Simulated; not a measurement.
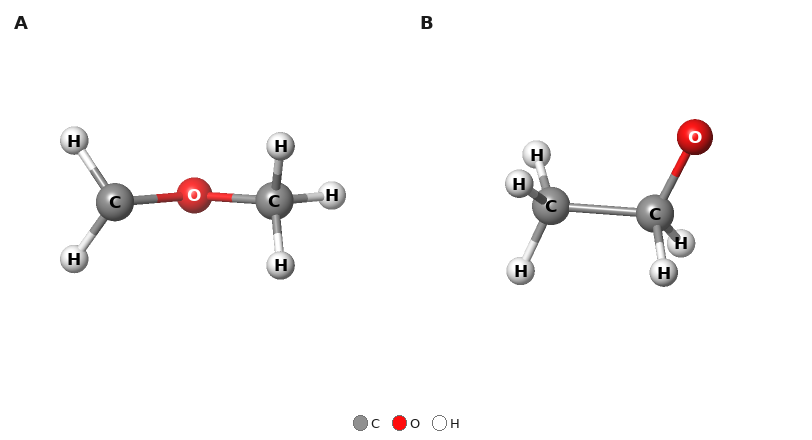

2 stationary structures of one formula. The species has charge −1 and is a spin singlet. Geometries: PBE0-D4/def2-TZVPD. Electronic energies: PBE-D4/def2-TZVPPD, without zero-point energy. No frequency run is at hand to confirm each as a minimum. Each is one conformer, not always the lowest.

> Which structure is the most stable?

B is lowest (Cs); A lies 201.2 kJ/mol above it (Cs).

Give E(B) − E(A) in kJ/mol at these levels too: r2SCAN-D4/def2-TZVPPD; PBE0-D4/def2-TZVPPD; PBE-D4/def2-TZVPPD; B3LYP-D4/def2-TZVPPD; RHF-CCSD(T) (frozen core)/def2-TZVPPD; PBE0-D4/def2-TZVPD; ωB97M-V/def2-TZVPPD.

```csv
level,E(B) − E(A) (kJ/mol)
r2SCAN-D4/def2-TZVPPD,−203.1
PBE0-D4/def2-TZVPPD,−200.0
PBE-D4/def2-TZVPPD,−201.2
B3LYP-D4/def2-TZVPPD,−195.5
RHF-CCSD(T) (frozen core)/def2-TZVPPD,−193.5
PBE0-D4/def2-TZVPD,−200.2
ωB97M-V/def2-TZVPPD,−190.6
```

Cost: 14 timed runs behind this (inputs of 8 atoms) took 1 to 52 s of wall time each (median 3.1 s), on 2 threads of Intel Xeon 6975P-C or Intel Xeon Platinum 8488C. The hosts were shared, so the times are rough. The program was a development build.
